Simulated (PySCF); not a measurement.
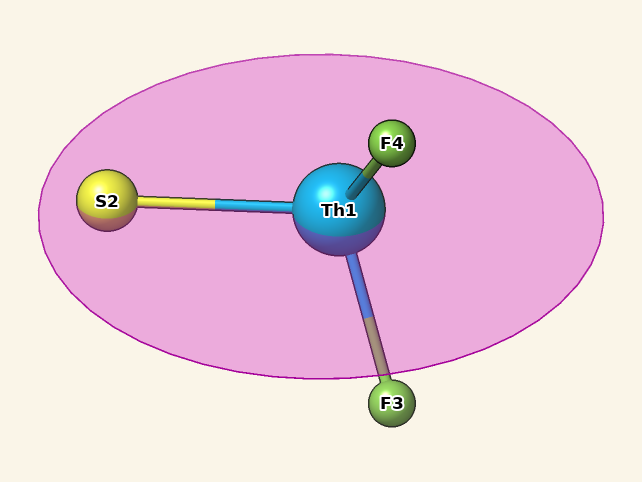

A disc through the centre of mass is drawn in. Atoms fade into the background with distance from the viewer. Charge 0, singlet. The geometry was computed by an optimisation with PBE/RSC97/def2-SVP with core potentials.

Q: Is the plane of the disc a mirror plane of the structure?

A: Yes. The reflection leaves Th1, S2 in place and moves F3 ↔ F4. The point group is Cs.

The search tried a few shapes and spins; others may lie lower.

Cost: the run behind this (4 atoms in its input) took 2.1 min (wall time) on 2 threads of Arm Neoverse V2. The host was shared with other jobs.
